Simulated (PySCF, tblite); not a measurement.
# C5H10: deprotonation, NMR shifts, part 2 of 3

tblite 0.8.0 and PySCF 2.14.0. Atoms count from 0. Earlier steps stand in the parts before.

## Step 7: Relaxing the molecule with GFN2-xTB

This step treats C₅H₉−, `[CH-]1CCCC1`.

What the job is given:

```
{"job": {"kind": "relax", "xc": "GFN2-xTB", "basis": "xTB"}, "charge": -1, "multiplicity": 1}
C      0.457400     0.845600     0.838200
C      1.261900    -0.161900     0.040700
C      0.262000    -1.148300    -0.559200
C     -1.139100    -0.466100    -0.380800
C     -0.835900     0.967600     0.023700
H      0.951700     1.807700     0.985800
H      2.016800    -0.677400     0.681200
H      1.847400     0.355200    -0.725200
H      0.290100    -2.140400    -0.090100
H      0.449800    -1.304900    -1.624500
H     -1.674500    -0.969700     0.468700
H     -1.797000    -0.578500    -1.242300
H     -0.638000     1.565000    -0.880700
H     -1.653800     1.465500     0.532100
```

What it wrote:

```text
step      E/eV     max force
  0    -418.32837    2.442
  1    -418.47443    1.428
  2    -418.53673    0.515
  3    -418.55120    0.277
  4    -418.55739    0.185
  5    -418.56090    0.196
  6    -418.56352    0.155
  7    -418.56488    0.098
  8    -418.56543    0.061
  9    -418.56571    0.043
 10    -418.56588    0.032
 11    -418.56598    0.029
 12    -418.56605    0.021
 13    -418.56612    0.023
 14    -418.56619    0.025
 15    -418.56627    0.023
 16    -418.56634    0.021
 17    -418.56641    0.021
 18    -418.56650    0.028
 19    -418.56663    0.035
 20    -418.56679    0.034
 21    -418.56695    0.039
 22    -418.56708    0.035
 23    -418.56720    0.027
 24    -418.56731    0.024
 25    -418.56740    0.020
 26    -418.56747    0.022
 27    -418.56754    0.022
 28    -418.56763    0.021
 29    -418.56771    0.021
 30    -418.56776    0.020
 31    -418.56780    0.020
 32    -418.56784    0.016
 33    -418.56790    0.024
 34    -418.56797    0.025
 35    -418.56805    0.028
 36    -418.56813    0.030
 37    -418.56825    0.030
 38    -418.56845    0.044
 39    -418.56875    0.054
 40    -418.56907    0.051
 41    -418.56937    0.051
 42    -418.56970    0.059
 43    -418.57012    0.067
 44    -418.57064    0.079
 45    -418.57118    0.060
 46    -418.57164    0.054
 47    -418.57199    0.045
 48    -418.57180    0.072
 49    -418.57243    0.039
 50    -418.57261    0.032
 51    -418.57295    0.027
 52    -418.57303    0.022
 53    -418.57313    0.021
 54    -418.57317    0.016
 55    -418.57320    0.014
 56    -418.57322    0.009
```

Along the way: (not every step is listed)

```
step  energy from step 0 (eV)  largest force (eV/Å)
   0                   0.0000                2.4420
   1                  -0.1461                1.4276
   2                  -0.2084                0.5146
   3                  -0.2228                0.2768
   4                  -0.2290                0.1845
   5                  -0.2325                0.1956
   6                  -0.2351                0.1548
   7                  -0.2365                0.0978
   8                  -0.2371                0.0608
  12                  -0.2377                0.0215
  16                  -0.2380                0.0213
  20                  -0.2384                0.0341
  24                  -0.2389                0.0245
  28                  -0.2393                0.0215
  32                  -0.2395                0.0158
  36                  -0.2398                0.0303
  40                  -0.2407                0.0511
  44                  -0.2423                0.0793
  48                  -0.2434                0.0716
  51                  -0.2446                0.0272
  52                  -0.2447                0.0225
  53                  -0.2448                0.0209
  54                  -0.2448                0.0161
  55                  -0.2448                0.0143
  56                  -0.2448                0.0092
```

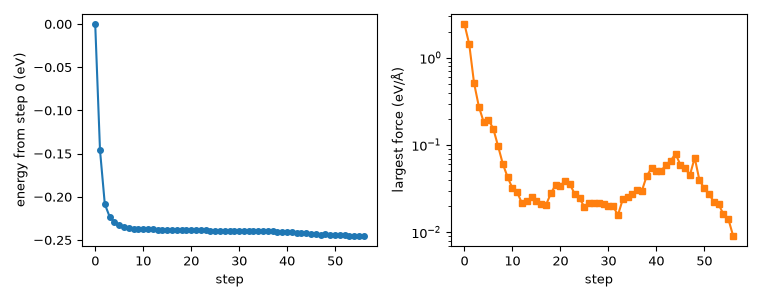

Energy and largest force along the relaxation.

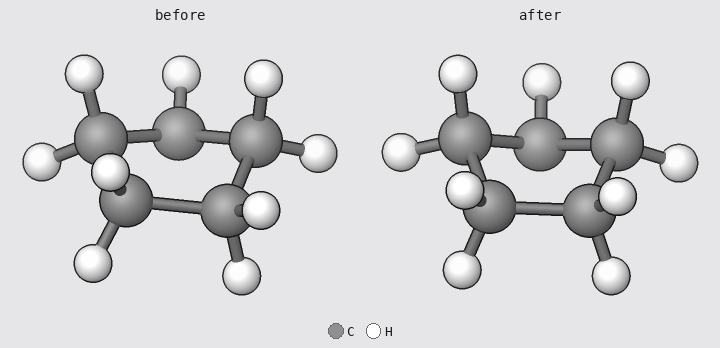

Before and after, at one scale.

Distances of close pairs at the start and the end, largest changes first:

```
  bond  before (Å)  after (Å)  change (Å)
 C0–H5       1.092      1.130      +0.038
 C1–H7       1.094      1.127      +0.033
C3–H10       1.123      1.094      -0.029
 C2–C3       1.569      1.540      -0.029
C4–H12       1.102      1.127      +0.025
C4–H13       1.084      1.102      +0.017
 C1–H6       1.116      1.102      -0.014
 C0–C1       1.516      1.530      +0.014
```

The next job starts from the end point, and lists it.

## Step 8: Vibrational analysis with GFN2-xTB

What the job is given:

```
{"job": {"kind": "ir", "xc": "GFN2-xTB", "basis": "xTB"}, "charge": -1, "multiplicity": 1}
C      0.439391     0.754762     0.937463
C      1.264691    -0.122401    -0.006856
C      0.246298    -1.166346    -0.483595
C     -1.115942    -0.450574    -0.430779
C     -0.804717     0.965291     0.071698
H      0.965303     1.747604     1.056749
H      2.126600    -0.601617     0.484313
H      1.680418     0.393148    -0.918660
H      0.246651    -2.027567     0.191656
H      0.469122    -1.539833    -1.492789
H     -1.783098    -0.960097     0.271108
H     -1.611112    -0.448979    -1.411466
H     -0.668541     1.628022    -0.829199
H     -1.656397     1.387892     0.627995
```

What it wrote:

```text
mode    cm-1     km/mol
  1      73.4      0.52
  2     271.6      8.73
  3     546.2     24.32
  4     597.0      1.98
  5     772.6     18.30
  6     846.0      0.36
  7     851.1     21.82
  8     947.2      2.74
  9     950.0      5.91
 10     964.1     10.11
 11     989.1      5.53
 12    1031.0     10.83
 13    1061.3      0.91
 14    1120.7      0.50
 15    1160.2      3.86
 16    1166.2      5.43
 17    1196.1      7.79
 18    1211.3      5.07
 19    1251.1      4.50
 20    1299.3      6.52
 21    1301.9     16.92
 22    1321.1     40.27
 23    1329.3     47.89
 24    1488.2      0.74
 25    1506.7     28.21
 26    1513.2     69.61
 27    1522.1      5.48
 28    2434.6    130.89
 29    2440.1    657.41
 30    2537.3    719.65
 31    2829.7    432.49
 32    2837.7     96.79
 33    2848.4     38.38
 34    2873.5    329.33
 35    2919.2     93.12
 36    2939.6    188.09
ZPE 316.700  H(298)-E 332.438  G(298)-E 243.653 kJ/mol  S 297.79 J/(mol K)
```

The strongest bands and the atoms that carry them (share of the mass-weighted mode):

```
cm⁻¹  km/mol                       atoms
2435   130.9           H7 62 %, H12 28 %
2440   657.4  H12 48 %, H5 30 %, H7 15 %
2537   719.6  H5 61 %, H12 16 %, H7 15 %
2830   432.5           H6 55 %, H13 37 %
2838    96.8           H13 55 %, H6 36 %
2874   329.3           H11 49 %, H9 40 %
2919    93.1           H8 47 %, H10 40 %
2940   188.1           H10 48 %, H8 42 %
```

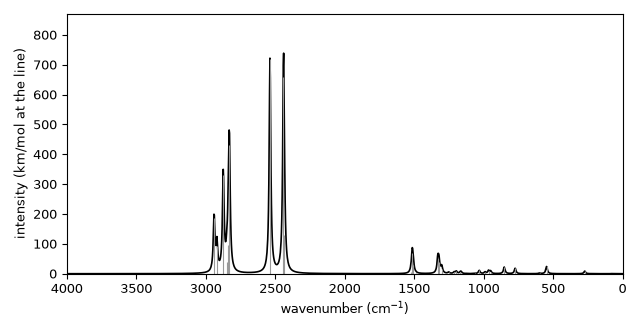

The infrared spectrum from these modes, unscaled. Lines are broadened to a width of 14 cm⁻¹ (Lorentzian).

## Step 9: Geometry optimisation at PBE0-D3(BJ)/def2-SVP

This step treats C5H9−, `[CH-]1CCCC1`.

The job, as its differences from that of step 8:

```diff
@@ -1,2 +1,2 @@
-{"job": {"kind": "ir", "xc": "GFN2-xTB", "basis": "xTB"}, "charge": -1, "multiplicity": 1}
+{"job": {"xc": "PBE0", "basis": "def2-SVP", "d3": "d3bj", "grid": 1, "kind": "geom"}, "charge": -1, "multiplicity": 1}
 C      0.439391     0.754762     0.937463
```

What it wrote:

```text
step   0  E = -195.49153160  max force = 0.012668
step   1  E = -195.49332673  max force = 0.008995
step   2  E = -195.49399525  max force = 0.004384
step   3  E = -195.49413519  max force = 0.001800
step   4  E = -195.49415167  max force = 0.000206
step   5  E = -195.49414864  max force = 0.000202
step   6  E = -195.49415141  max force = 0.000140
optimisation converged
```

Wall time 43 s (1 thread of Intel Xeon at 2.70GHz, shared host); peak memory 0.5 GiB.

Along the way:

```
step  energy from step 0 (eV)  largest force component (eV/Å)
   0                   0.0000                          0.6514
   1                  -0.0488                          0.4625
   2                  -0.0670                          0.2254
   3                  -0.0708                          0.0926
   4                  -0.0713                          0.0106
   5                  -0.0712                          0.0104
   6                  -0.0713                          0.0072
```

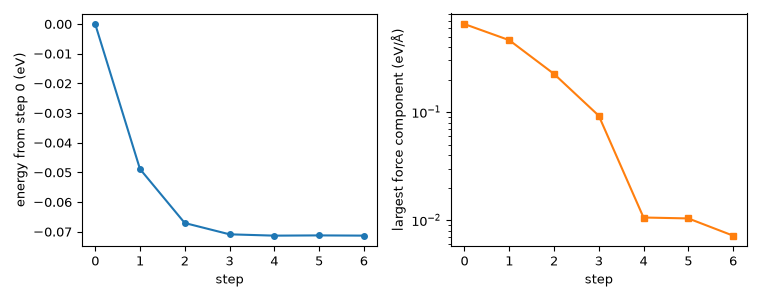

Energy and force, step by step.

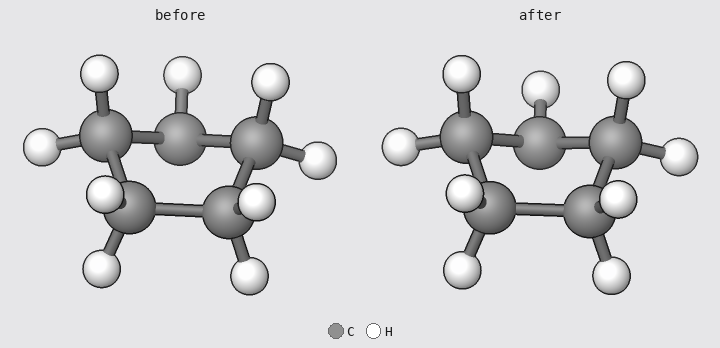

The geometry before (left) and after (right).

Distances of close pairs at the start and the end, largest changes first:

```
  bond  before (Å)  after (Å)  change (Å)
 C0–C1       1.530      1.502      -0.029
 C0–C4       1.530      1.502      -0.029
C4–H12       1.127      1.146      +0.019
 C0–H5       1.130      1.111      -0.019
 C1–H7       1.127      1.146      +0.019
C3–H11       1.099      1.109      +0.011
 C2–H9       1.099      1.109      +0.010
 C2–C3       1.540      1.550      +0.010
```

The next job starts from the end point, and lists it.

```
                         at the end point                value
  point group (found at 0.08 Å tolerance)                   Cs
rotational constants (GHz, main isotopes)  6.903, 6.774, 3.950
```

## Step 10: Harmonic vibrations (C5H9−): PBE0-D3(BJ)/def2-SVP

What the job is given:

```
{"job": {"xc": "PBE0", "basis": "def2-SVP", "d3": "d3bj", "grid": 2, "kind": "hessian"}, "charge": -1, "multiplicity": 1}
C      0.415447     0.706020     0.939455
C      1.252138    -0.120615     0.005953
C      0.238979    -1.163134    -0.506495
C     -1.124518    -0.427442    -0.460193
C     -0.780738     0.977212     0.073226
H      0.923610     1.624835     1.303016
H      2.143902    -0.602439     0.458512
H      1.649185     0.415183    -0.925578
H      0.223260    -2.039837     0.162515
H      0.478226    -1.526958    -1.526697
H     -1.812048    -0.940123     0.233248
H     -1.614105    -0.400108    -1.455186
H     -0.597536     1.627673    -0.851931
H     -1.647914     1.446073     0.583552
```

What it wrote:

```text
coarse grid: 11016 points
cycle   1  E = -195.3283138699  dE =  4.568e-01  |g| = 6.476e-01  |ddm| = 3.736e+00
cycle   2  E = -194.9324927821  dE =  3.958e-01  |g| = 1.265e+00  |ddm| = 8.735e+00
cycle   3  E = -195.4544571128  dE = -5.220e-01  |g| = 1.659e-01  |ddm| = 7.870e+00
cycle   4  E = -195.4612091366  dE = -6.752e-03  |g| = 7.483e-02  |ddm| = 4.659e-01
cycle   5  E = -195.4626579563  dE = -1.449e-03  |g| = 1.246e-02  |ddm| = 1.428e-01
cycle   6  E = -195.4626981592  dE = -4.020e-05  |g| = 1.954e-03  |ddm| = 3.153e-02
cycle   7  E = -195.4626994257  dE = -1.266e-06  |g| = 5.956e-04  |ddm| = 9.711e-03
final grid: 104392 points
cycle   8  E = -195.4941598637  dE = -1.767e-05  |g| = 7.456e-03  |ddm| = 3.431e-02
cycle   9  E = -195.4941434735  dE =  1.639e-05  |g| = 1.086e-02  |ddm| = 3.522e-02
cycle  10  E = -195.4941754380  dE = -3.196e-05  |g| = 5.560e-04  |ddm| = 2.069e-02
cycle  11  E = -195.4941755089  dE = -7.086e-08  |g| = 2.392e-04  |ddm| = 1.667e-03
cycle  12  E = -195.4941755244  dE = -1.545e-08  |g| = 3.027e-05  |ddm| = 5.195e-04
cycle  13  E = -195.4941755247  dE = -3.178e-10  |g| = 7.891e-06  |ddm| = 2.117e-04
cycle  14  E = -195.4941755247  dE = -1.847e-11  |g| = 2.092e-06  |ddm| = 2.512e-05
converged SCF energy = -195.4941755247

mode    cm-1
  1     142.5
  2     337.8
  3     537.1
  4     614.3
  5     713.9
  6     830.6
  7     861.9
  8     900.4
  9     920.4
 10     933.9
 11     973.6
 12    1030.7
 13    1036.5
 14    1051.3
 15    1155.5
 16    1170.5
 17    1202.1
 18    1203.0
 19    1268.3
 20    1275.2
 21    1289.2
 22    1331.0
 23    1337.3
 24    1422.9
 25    1441.5
 26    1444.5
 27    1452.3
 28    2532.4
 29    2579.2
 30    2968.9
 31    2974.6
 32    2979.0
 33    2981.2
 34    3002.6
 35    3065.3
 36    3085.5
ZPE 323.271  H(298)-E 338.601  G(298)-E 250.905 kJ/mol  S 294.13 J/(mol K)
```

Run time: 6.1 min. Hardware: 1 thread of Intel Xeon at 2.70GHz, shared host; peak memory 1.7 GiB.

Zero-point energy 323.27 kJ/mol (xTB gave 316.70).

## Step 11: Single point (C₅H₉−): wB97X-D3(BJ)/ma-def2-SVP

Geometry: PBE0-D3(BJ)/def2-SVP.

The job, as its differences from that of step 10:

```diff
@@ -1,2 +1,2 @@
-{"job": {"xc": "PBE0", "basis": "def2-SVP", "d3": "d3bj", "grid": 2, "kind": "hessian"}, "charge": -1, "multiplicity": 1}
+{"job": {"kind": "sp", "xc": "wB97X", "basis": "ma-def2-SVP", "d3": "d3bj", "grid": 2}, "charge": -1, "multiplicity": 1}
 C      0.415447     0.706020     0.939455
```

What it wrote:

```text
coarse grid: 11016 points
cycle   1  E = -195.7519494321  dE =  6.879e-01  |g| = 4.863e-01  |ddm| = 4.145e+00
cycle   2  E = -195.7621293079  dE = -1.018e-02  |g| = 5.127e-01  |ddm| = 8.541e+00
cycle   3  E = -195.8335842681  dE = -7.145e-02  |g| = 2.784e-02  |ddm| = 5.354e+00
cycle   4  E = -195.8341407382  dE = -5.565e-04  |g| = 9.173e-03  |ddm| = 3.470e-01
cycle   5  E = -195.8342150193  dE = -7.428e-05  |g| = 4.808e-03  |ddm| = 2.561e-01
cycle   6  E = -195.8342359643  dE = -2.095e-05  |g| = 1.892e-03  |ddm| = 1.718e-01
cycle   7  E = -195.8342427888  dE = -6.824e-06  |g| = 5.871e-04  |ddm| = 1.412e-01
final grid: 104392 points
cycle   8  E = -195.8580659056  dE = -1.414e-05  |g| = 1.920e-03  |ddm| = 4.673e-02
cycle   9  E = -195.8580664487  dE = -5.431e-07  |g| = 1.661e-03  |ddm| = 2.388e-02
cycle  10  E = -195.8580671773  dE = -7.287e-07  |g| = 1.983e-04  |ddm| = 3.025e-03
cycle  11  E = -195.8580672262  dE = -4.890e-08  |g| = 1.066e-04  |ddm| = 7.662e-03
cycle  12  E = -195.8580672373  dE = -1.112e-08  |g| = 4.897e-05  |ddm| = 2.189e-03
cycle  13  E = -195.8580672443  dE = -6.957e-09  |g| = 1.444e-05  |ddm| = 3.494e-03
converged SCF energy = -195.8580672443
```

Wall time 14 s (1 thread of Intel Xeon at 2.70GHz, shared host); peak memory 0.59 GiB.

## Step 12: Single point (C5H10): wB97X-D3(BJ)/ma-def2-SVP in diethylether

Geometry: PBE0-D3(BJ)/def2-SVP.

What the job is given:

```
{"job": {"kind": "sp", "xc": "wB97X", "basis": "ma-def2-SVP", "d3": "d3bj", "grid": 2, "solvent": "diethylether"}, "charge": 0, "multiplicity": 1}
C      0.441177     0.851711     0.843452
C      1.272644    -0.170593     0.063746
C      0.244519    -1.140668    -0.562345
C     -1.136656    -0.480712    -0.360229
C     -0.832711     0.971402     0.012348
H      0.191520     0.456719     1.843797
H      0.962696     1.809375     0.994615
H      2.016328    -0.683277     0.692231
H      1.835977     0.346170    -0.730253
H      0.281096    -2.133513    -0.088850
H      0.459117    -1.302241    -1.629790
H     -1.667539    -0.965701     0.475529
H     -1.788520    -0.571823    -1.242168
H     -0.626842     1.562696    -0.897317
H     -1.661262     1.467423     0.541001
```

What it wrote:

```text
final grid: 109760 points
cycle   1  E = -196.5402987031  dE = -9.990e-06  |g| = 1.333e-03  |ddm| = 4.063e-02
cycle   2  E = -196.5402993744  dE = -6.713e-07  |g| = 5.610e-04  |ddm| = 1.255e-02
cycle   3  E = -196.5402994786  dE = -1.042e-07  |g| = 2.589e-04  |ddm| = 3.476e-03
cycle   4  E = -196.5402995025  dE = -2.392e-08  |g| = 4.179e-05  |ddm| = 1.894e-03
cycle   5  E = -196.5402995036  dE = -1.069e-09  |g| = 4.710e-06  |ddm| = 5.843e-04
converged SCF energy = -196.5402995036
```

It took 10 s on 1 thread of Intel Xeon at 2.70GHz, shared host; peak memory 0.71 GiB.

(Part 2 of 3 ends here.)
